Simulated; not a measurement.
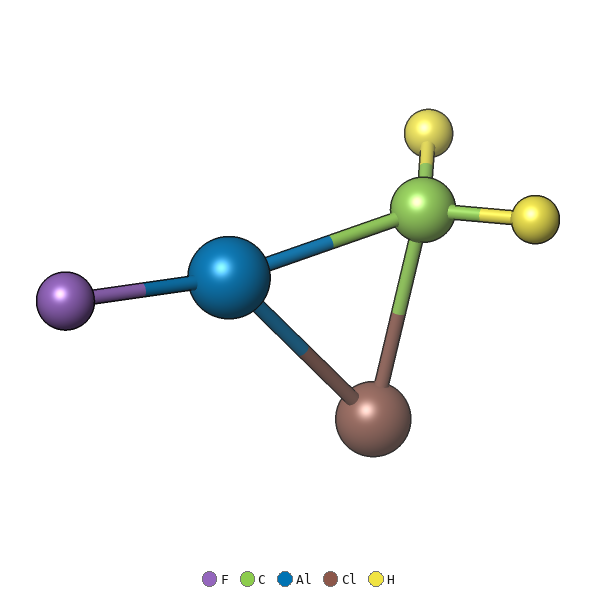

The species has charge +1 and is a spin singlet. Computed geometry: PBE0-D4/def2-TZVP optimisation. No frequency run is at hand to confirm it as a minimum. Level of theory: RKS PBE0-D4/def2-TZVPP.

Q: Estimate the HOMO energy (Kohn–Sham orbital).

A: −14.95 eV.

Q: What is the HOMO–LUMO gap?

A: 7.18 eV.

Run time: the PBE0-D4/def2-TZVPP run behind this (6 atoms in its input) took 1.8 s of wall time on 2 threads of Intel Xeon Platinum 8488C. The host was shared, so the time is rough. The program was a development build.
